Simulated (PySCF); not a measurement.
**C2H7PSi2: NMR shielding calculation**

System: C2H7PSi2.
Method: common gauge origin HSE06/pcSseg-1 NMR shielding, non-relativistic, gas phase (PySCF 2.14.0).

Some settings of this run were made unusual or wrong on purpose. The geometry comes from this level: GFN2-xTB. Figures and captions count atoms from 1; the log counts them from 0 in places.

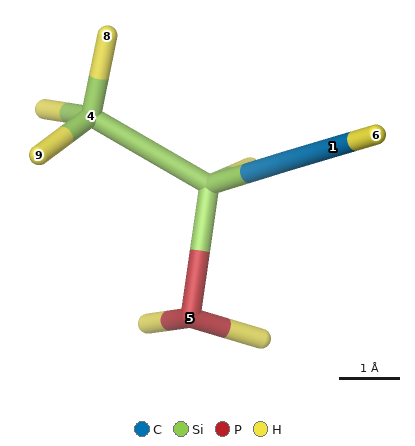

**Figure 1.** The structure (stick view, seen at a tilt; atoms are numbered from 1 in the order of the input).

Input
```
{"job": {"kind": "nmr", "xc": "HSE06", "basis": "pcSseg-1", "pop": true, "gauge": [2, 0, 0], "scf": {"max_cycle": 74}}, "charge": 0, "multiplicity": 1}
C     -0.255320     2.929905    -0.004332
C     -0.058115     1.760004    -0.204172
Si     0.246444    -0.051691    -0.454462
Si    -1.542688    -1.357279     0.257003
P      2.089998    -0.479771     0.778157
H     -0.424775     3.955401     0.161912
H      0.567305    -0.160769    -1.893916
H     -2.808267    -0.701287    -0.069303
H     -1.523442    -1.608993     1.698669
H     -1.547860    -2.663033    -0.411029
H      2.971796     0.108707    -0.107148
H      2.286121    -1.731879     0.222595
```

The first line tells a small driver script what to run in PySCF; the rest is the geometry in Å.

Machine: 1 CPU thread, shared host.

Run as:
```bash
OMP_NUM_THREADS=1 python <driver script> task.json out
```

What the program printed
```
final grid: 95800 points
cycle   1  E = -1000.1885863765  dE =  2.078e-01  |g| = 3.684e-01  |ddm| = 3.192e+00
cycle   2  E = -1000.1773278567  dE =  1.126e-02  |g| = 4.068e-01  |ddm| = 1.001e+00
cycle   3  E = -1000.2234512435  dE = -4.612e-02  |g| = 8.208e-02  |ddm| = 5.494e-01
cycle   4  E = -1000.2243391677  dE = -8.879e-04  |g| = 5.617e-02  |ddm| = 8.950e-02
cycle   5  E = -1000.2251700758  dE = -8.309e-04  |g| = 7.484e-03  |ddm| = 5.129e-02
cycle   6  E = -1000.2251891601  dE = -1.908e-05  |g| = 1.773e-03  |ddm| = 1.333e-02
cycle   7  E = -1000.2251901450  dE = -9.850e-07  |g| = 2.380e-04  |ddm| = 2.933e-03
cycle   8  E = -1000.2251901645  dE = -1.944e-08  |g| = 4.867e-05  |ddm| = 4.827e-04
cycle   9  E = -1000.2251901652  dE = -7.462e-10  |g| = 1.057e-05  |ddm| = 8.988e-05
converged SCF energy = -1000.2251901652

GIAO shielding tensors (ppm)
atom      isotropic    diamagn.    paramagn.     s11        s22        s33       span
  0 C       61.741     242.367    -180.626    -40.350    -31.714    257.287    297.636
  1 C      154.697     435.236    -280.539     63.795     84.742    315.555    251.760
  2 Si     498.744    1053.816    -555.072    458.730    511.808    525.693     66.963
  3 Si     475.339     894.092    -418.753    457.122    465.535    503.360     46.238
  4 P      635.991    1086.345    -450.355    598.759    601.230    707.983    109.224
  5 H       -4.453    -151.476     147.023    -42.274    -28.339     57.255     99.529
  6 H       59.461     100.594     -41.133     -1.084     57.351    122.115    123.200
  7 H      -63.101    -144.163      81.062   -151.484   -113.291     75.472    226.956
  8 H       10.874      -2.585      13.460    -86.339     -6.464    125.427    211.766
  9 H      -13.672     -48.425      34.753   -105.578    -41.430    105.994    211.572
 10 H       91.042     155.902     -64.861     72.852     88.020    112.253     39.401
 11 H       59.316      90.717     -31.401     23.416     49.813    104.719     81.303
```

What the run reported

| quantity | value |
| --- | --- |
| outcome | converged |
| total energy | −1000.225190 hartree |
| HOMO | −7.12 eV |
| LUMO | −0.91 eV |
| dipole moment | 0.75 D |
| isotropic shielding, C | 61.7 to 154.7 ppm |
| isotropic shielding, Si | 475.3 to 498.7 ppm |
| isotropic shielding, P | 636.0 ppm |
| isotropic shielding, H | −63.1 to 91.0 ppm |
| wall time | 14 s |
| peak memory | 0.84 GiB |

What went wrong

Some settings of this run were drawn to be unusual or wrong; see gauge = [2, 0, 0]. It converged; results that depend on the unusual settings are not reference values.

Hardware used: one thread of Arm Neoverse V1. The machine was shared with other jobs.
